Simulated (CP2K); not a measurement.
# Core excitations of fluorobenzene, part 2 of 2

Aim: the absorption lines of gas-phase fluorobenzene (F K edge), atom by atom, and how they depend on functional, basis and the core-level correction.

CP2K 2026.2; core excitations of fluorobenzene by linear-response TDDFT with core-valence separation.

So far. Step 2 (Geometry): The optimisation converged. Bond lengths (Å): F1–C2 1.370, C2–C3 1.391, C2–C7 1.392, C3–C4 1.399, C4–C5 1.399, C5–C6 1.398, C6–C7 1.399, C–H 1.089. Step 4 (GW2X correction, F K edge): Against PBEh(45%) in aug-cc-pVDZ, the leading line moves by +6.22 eV, to 689.81 eV.

## 5. Another basis, F K edge

Level of this step: core excitations by linear-response TDDFT with core-valence separation, all-electron GAPW, PBEh(45%) (CP2K).

Changed: basis from aug-cc-pVDZ to 6-311G**.

run.inp reads:

```
&GLOBAL
  PROJECT mol
  RUN_TYPE ENERGY
  PRINT_LEVEL LOW
  PREFERRED_DIAG_LIBRARY SCALAPACK
&END GLOBAL
&FORCE_EVAL
  &DFT
    BASIS_SET_FILE_NAME EMSL_BASIS_SETS
    POTENTIAL_FILE_NAME POTENTIAL
    AUTO_BASIS RI_XAS MEDIUM
    CHARGE 0
    &MGRID
      CUTOFF 300
      REL_CUTOFF 50
      NGRIDS 5
    &END MGRID
    &QS
      METHOD GAPW
    &END QS
    &POISSON
      PERIODIC NONE
      PSOLVER WAVELET
    &END POISSON
    &SCF
      SCF_GUESS ATOMIC
      EPS_SCF 1.0E-07
      MAX_SCF 60
    &END SCF
    &XC
      &XC_FUNCTIONAL
        &HYB_GGA_XC_PBEH
          _BETA 0.45
        &END HYB_GGA_XC_PBEH
      &END XC_FUNCTIONAL
      &HF
        FRACTION 0.45
        &MEMORY
          MAX_MEMORY 6000
        &END MEMORY
      &END HF
    &END XC
    &XAS_TDP
      &DONOR_STATES
        DEFINE_EXCITED BY_INDEX
        ATOM_LIST 1
        STATE_TYPES 1s
        N_SEARCH 7
        LOCALIZE
      &END DONOR_STATES
      TAMM_DANCOFF T
      N_EXCITED 30
      GRID F 150 200
      &KERNEL
        RI_REGION 3
        &XC_FUNCTIONAL
          &HYB_GGA_XC_PBEH
            _BETA 0.45
          &END HYB_GGA_XC_PBEH
        &END XC_FUNCTIONAL
        &EXACT_EXCHANGE
          FRACTION 0.45
        &END EXACT_EXCHANGE
      &END KERNEL
    &END XAS_TDP
    &LOCALIZE
    &END LOCALIZE
  &END DFT
  &SUBSYS
    &CELL
      ABC 13 13 13
      PERIODIC NONE
    &END CELL
    &TOPOLOGY
      &CENTER_COORDINATES
      &END CENTER_COORDINATES
    &END TOPOLOGY
    &COORD
      F     2.483115    1.092672    0.128910
      C     1.230690    0.540120    0.062790
      C     0.128260    1.388549    0.041027
      C    -1.147284    0.818780   -0.026161
      C    -1.300735   -0.570862   -0.070467
      C    -0.173130   -1.397625   -0.043783
      C     1.111074   -0.846086    0.023581
      H     0.275863    2.466584    0.078314
      H    -2.023766    1.466307   -0.041438
      H    -2.297058   -1.007716   -0.125412
      H    -0.290104   -2.480899   -0.073963
      H     2.003075   -1.469823    0.046604
    &END COORD
    &KIND F
      BASIS_SET 6-311G**
      POTENTIAL ALL
    &END KIND
    &KIND C
      BASIS_SET 6-311G**
      POTENTIAL ALL
    &END KIND
    &KIND H
      BASIS_SET 6-311G**
      POTENTIAL ALL
    &END KIND
  &END SUBSYS
&END FORCE_EVAL
```

On the command line:

```bash
$ OMP_NUM_THREADS=4 cp2k.psmp -i run.inp -o run.out
```

Numbers of over 12 decimals in the logs are rounded to 6 here.

Log:

```text
 [... SCF ...]
 Total energy:                                              -331.212243
 [...]
  # Start of calculations for donor state of type 1s for atom   1 of kind F
    The following localized MO(s) have been associated with the donor state(s)
    based on the overlap with the components of a minimal STO basis:
                                             Spin   MO index     overlap(sum)
                                                1          1          0.99924
    The next best overlap for spin 1 is 0.00000 for MO with index    1
    Mulliken population analysis retricted to the associated MO(s) yields:
                                                  Spin  MO index     charge
                                                     1         1      1.000
    Calculations done:
    First singlet XAS excitation energy (eV):                682.598343
  !===========================================================================!
  !     End of TDDFPT driven X-rays absorption spectroscopy calculations      !
  !===========================================================================!
 ENERGY| Total FORCE_EVAL ( QS ) energy [hartree]           -331.212243
```

Wall time 32 s (4 threads of Arm Neoverse V1, shared host); peak memory 1.6 GiB; 76 s of CPU time.

Against PBEh(45%) in aug-cc-pVDZ, the leading line moves by -0.69 eV, to 682.90 eV; the strength of F1's goes from 0.0296 to 0.0386. The next line of F1 over the strength cut lies 4.52 eV higher, against 1.03.

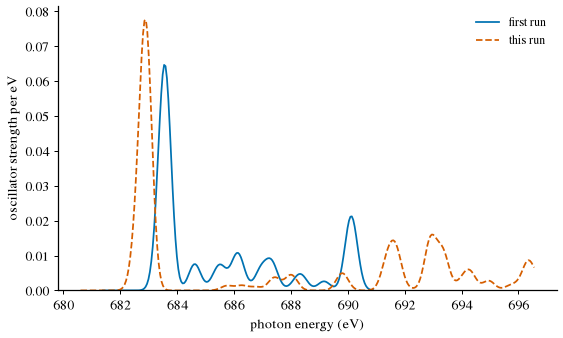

This run beside the first.

## 6. Full TDDFT, F K edge

Changed: the Tamm–Dancoff approximation dropped. The orbitals of the earlier run with this functional and basis are copied in, so most of the SCF is skipped.

run.inp reads:

```
&GLOBAL
  PROJECT mol
  RUN_TYPE ENERGY
  PRINT_LEVEL LOW
  PREFERRED_DIAG_LIBRARY SCALAPACK
&END GLOBAL
&FORCE_EVAL
  &DFT
    BASIS_SET_FILE_NAME EMSL_BASIS_SETS
    POTENTIAL_FILE_NAME POTENTIAL
    AUTO_BASIS RI_XAS MEDIUM
    CHARGE 0
    &MGRID
      CUTOFF 300
      REL_CUTOFF 50
      NGRIDS 5
    &END MGRID
    &QS
      METHOD GAPW
    &END QS
    &POISSON
      PERIODIC NONE
      PSOLVER WAVELET
    &END POISSON
    &SCF
      SCF_GUESS RESTART
      EPS_SCF 1.0E-07
      MAX_SCF 60
    &END SCF
    &XC
      &XC_FUNCTIONAL
        &HYB_GGA_XC_PBEH
          _BETA 0.45
        &END HYB_GGA_XC_PBEH
      &END XC_FUNCTIONAL
      &HF
        FRACTION 0.45
        &MEMORY
          MAX_MEMORY 6000
        &END MEMORY
      &END HF
    &END XC
    &XAS_TDP
      &DONOR_STATES
        DEFINE_EXCITED BY_INDEX
        ATOM_LIST 1
        STATE_TYPES 1s
        N_SEARCH 7
        LOCALIZE
      &END DONOR_STATES
      TAMM_DANCOFF F
      N_EXCITED 30
      GRID F 150 200
      &KERNEL
        RI_REGION 3
        &XC_FUNCTIONAL
          &HYB_GGA_XC_PBEH
            _BETA 0.45
          &END HYB_GGA_XC_PBEH
        &END XC_FUNCTIONAL
        &EXACT_EXCHANGE
          FRACTION 0.45
        &END EXACT_EXCHANGE
      &END KERNEL
    &END XAS_TDP
    &LOCALIZE
    &END LOCALIZE
  &END DFT
  &SUBSYS
    &CELL
      ABC 13 13 13
      PERIODIC NONE
    &END CELL
    &TOPOLOGY
      &CENTER_COORDINATES
      &END CENTER_COORDINATES
    &END TOPOLOGY
    &COORD
      F     2.483115    1.092672    0.128910
      C     1.230690    0.540120    0.062790
      C     0.128260    1.388549    0.041027
      C    -1.147284    0.818780   -0.026161
      C    -1.300735   -0.570862   -0.070467
      C    -0.173130   -1.397625   -0.043783
      C     1.111074   -0.846086    0.023581
      H     0.275863    2.466584    0.078314
      H    -2.023766    1.466307   -0.041438
      H    -2.297058   -1.007716   -0.125412
      H    -0.290104   -2.480899   -0.073963
      H     2.003075   -1.469823    0.046604
    &END COORD
    &KIND F
      BASIS_SET aug-cc-pVDZ
      POTENTIAL ALL
    &END KIND
    &KIND C
      BASIS_SET aug-cc-pVDZ
      POTENTIAL ALL
    &END KIND
    &KIND H
      BASIS_SET aug-cc-pVDZ
      POTENTIAL ALL
    &END KIND
  &END SUBSYS
&END FORCE_EVAL
```

Log:

```text
 [... SCF ...]
 Total energy:                                              -331.176418
 [...]
  # Start of calculations for donor state of type 1s for atom   1 of kind F
    The following localized MO(s) have been associated with the donor state(s)
    based on the overlap with the components of a minimal STO basis:
                                             Spin   MO index     overlap(sum)
                                                1          1          0.99742
    The next best overlap for spin 1 is 0.00000 for MO with index    1
    Mulliken population analysis retricted to the associated MO(s) yields:
                                                  Spin  MO index     charge
                                                     1         1      0.998
    Calculations done:
    First singlet XAS excitation energy (eV):                683.393063
  !===========================================================================!
  !     End of TDDFPT driven X-rays absorption spectroscopy calculations      !
  !===========================================================================!
 ENERGY| Total FORCE_EVAL ( QS ) energy [hartree]           -331.176418
```

Run time: 17 s. Hardware: 4 threads; peak memory 2.3 GiB; 51 s of CPU time.

Against PBEh(45%) in aug-cc-pVDZ, the leading lines stay where they were.

## 7. The F K edge level by level

```csv
level,exact exchange (%),F1 (eV)
PBEh(45%),45,683.59*
PBEh(45%) + GW2X,45,689.81*
```

Leading lines; a star marks one with a weaker line over the strength cut below it.

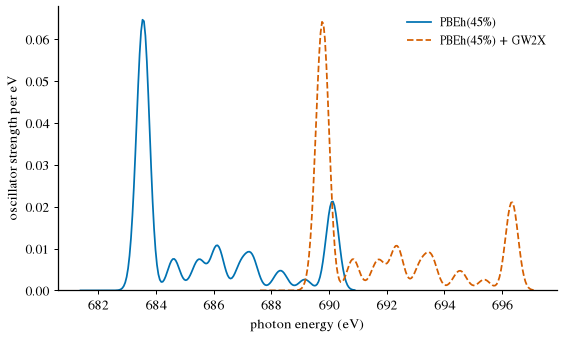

The spectrum at each level.

## 8. Summary of results

```
F 1s ionisation energy, PBEh(45%) + GW2X  : F1 692.31 eV
F K edge, leading lines, PBEh(45%) + GW2X : F1 689.81 eV
```

In words: Lines are vertical, at one geometry, with no vibrational structure. GW2X ionisation energies and lines can be off by 1 to 2 eV either way, and a good line position may hide errors that cancel. These values hold no scalar relativity, about 0.7 eV for F 1s. Rydberg lines, and the discretised continuum above threshold, depend on the basis and the box.

[Banner, clock and machine lines of the logs are left out without a mark of their own.]

[Logs are printed without paths, hosts, clocks, repeated set-up lines and the standing remarks that a program may print on its own settings, such as how far it seeks lower states.]

[Hosts, paths, dates, database ids (printed as entryN), source tags and the programs' standing remarks are cut or masked in the printed files.]
